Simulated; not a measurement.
Single-point calculation, with input and output: Mo₂N

Mo₂N (slab, 6 atoms in the cell), set up with DFT, scan0x, dispersion d3bj, plane waves, PAW, PAW set soft_1.

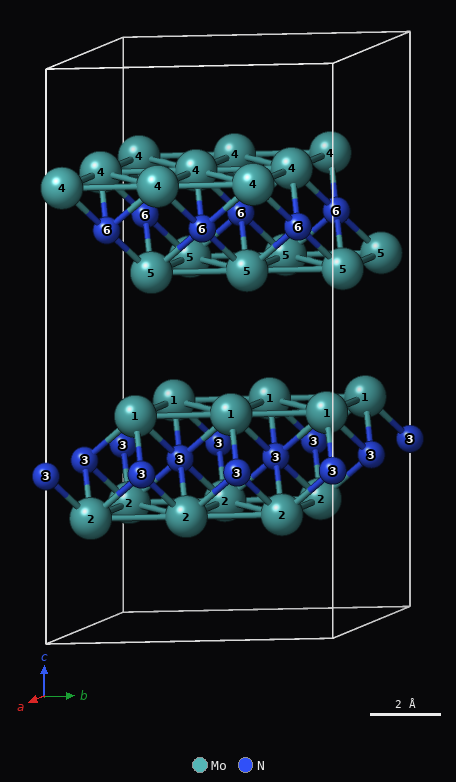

Fig. 1: The input geometry (ball-and-stick view of the 2 × 3 repeat of the cell, with the vacuum cut short, seen slightly off an axis; atoms are numbered from 1 in the order of the input).

Input file
```yaml
crystal:
  lattice:
    - [2.7716718096, 0.0, 0.0]
    - [-1.3858359048, 2.4003381981, 0.0]
    - [0.0, 0.0, 23.141747212]
  atoms:
    - { symbol: Mo, position: [0.3333333333, 0.6666666667, 0.3163492168] }
    - { symbol: Mo, position: [0.6666666667, 0.3333333333, 0.1944537704] }
    - { symbol: "N", position: [0.0, 0.0, 0.2554014936] }
    - { symbol: Mo, position: [0.0, 1.1666666667, 0.6197348489] }
    - { symbol: Mo, position: [0.3333333333, 0.8333333333, 0.4978394026] }
    - { symbol: "N", position: [-0.3333333333, 0.5, 0.5587871257] }
basis:
  ecutwfc: 420
kpoints:
  mp_grid: { grid: [12, 12, 1] }
hamiltonian:
  xc: scan0x
  pseudopotentials: { kind: paw, paw: { folder: soft_1 } }
  dispersion: d3bj
scf:
  occupations: { method: gaussian, width: 0.1 }
  max_iter: 80
output:
  forces: true
  eigenvalues: true
efield:
  axis: 3
  dipole_correction: true
  ramp_width: 0.04
```

Hardware: 2 threads of Intel Xeon (Granite Rapids), 32 GiB of memory available, shared host.

Command:
```bash
dft run input.yaml --threads 2 --pin off --max-ram 6144MiB --backend cpu --events-out ev --progress --plain --runs-dir out
```

What the program printed
```
Error: YAML parse error: error: line 18 column 7: hamiltonian.xc: unknown variant `scan0x`, expected one of `lda`, `lda-pw`, `pw92`, `pbe`, `pbesol`, `rpbe`, `revpbe`, `blyp`, `pbe0`, `revpbe0`, `b3lyp`, `b3lyp5`, `hse06`, `wpbeh`, `hiss`, `lc_wpbe`, `cam_b3lyp`, `hf`, `r2scan`, `r2scanh`, `r2scan0`, `r2scan50`
  --> <input>:18:7
   |
16 |   mp_grid: { grid: [12, 12, 1] }
17 | hamiltonian:
18 |   xc: scan0x
   |       ^ hamiltonian.xc: unknown variant `scan0x`, expected one of `lda`, `lda-pw`, `pw92`, `pbe`, `pbesol`, `rpbe`, `revpbe`, `blyp`, `pbe0`, `revpbe0`, `b3lyp`, `b3lyp5`, `hse06`, `wpbeh`, `hiss`, `lc_wpbe`, `cam_b3lyp`, `hf`, `r2scan`, `r2scanh`, `r2scan0`, `r2scan50`
19 |   pseudopotentials: { kind: paw, paw: { folder: soft_1 } }
20 |   dispersion: d3bj
   |
```

What the run reported

| quantity | value |
| --- | --- |
| outcome | refused by the program |

Diagnosis

This input holds a deliberate fault: an unknown functional (`hamiltonian.xc`). The program refused the input: “YAML parse error: error: line 18 column 7: hamiltonian.xc: unknown variant `scan0x`, expected one of `lda`, `lda-pw`, `pw92`, `pbe`, `pbesol`, `rpbe`, `revpbe`, `blyp`, `pbe0`, `revpbe0`, `b3lyp`, `b3lyp5`, `hse06`, `wpbeh`, `hiss`, `lc_wpbe`, `cam_b3lyp`, `hf`, `r2scan`, `r2scanh`, `r2scan0`, `r2scan50` …”

Time and hardware: the run behind this (6 atoms in its input) lasted 0.02 s of wall time on 2 threads of Intel Xeon 6975P-C (Granite Rapids). The machine was shared, so the time is rough. The program was a development build.
